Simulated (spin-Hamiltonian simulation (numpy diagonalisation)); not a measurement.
# Energy levels of Mn²⁺ in a magnetic field

Levels of a spin Hamiltonian for Mn²⁺ with the field along y. Spin S = 5/2; g = 2.0079, 2.0083 and 2.0095 along x, y and z; D = −256 MHz; E = −56.5 MHz; a cubic term a = 18.1 MHz.

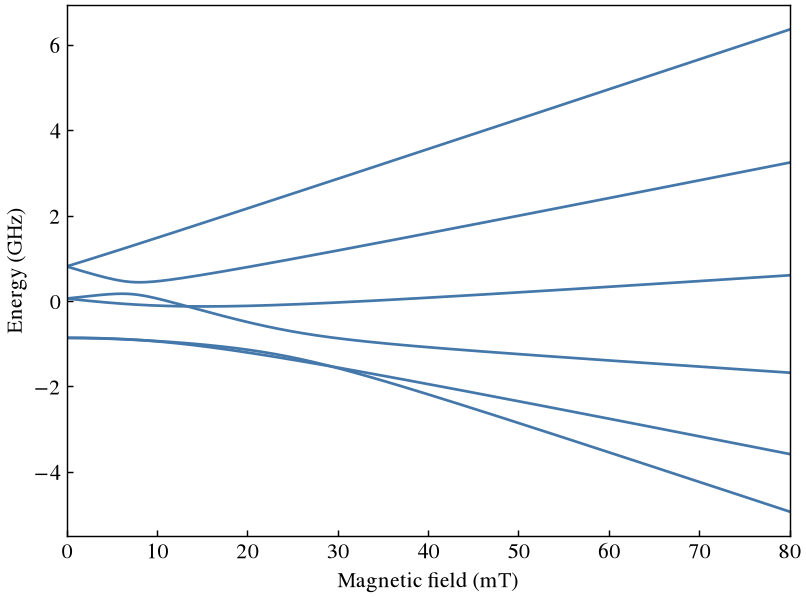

The diagram has 6 levels: 2S + 1 = 6 for the electron spin; the nucleus is left out. At zero field they fall into three groups between 0 and 1670 MHz above the lowest. The splitting is the zero-field splitting of the electron spin. No allowed transition of 9.5 GHz occurs in this range of field. Several levels cross or nearly cross as the Zeeman energy overtakes the zero-field splitting.

Unless a measurement is named, the values are calculated.
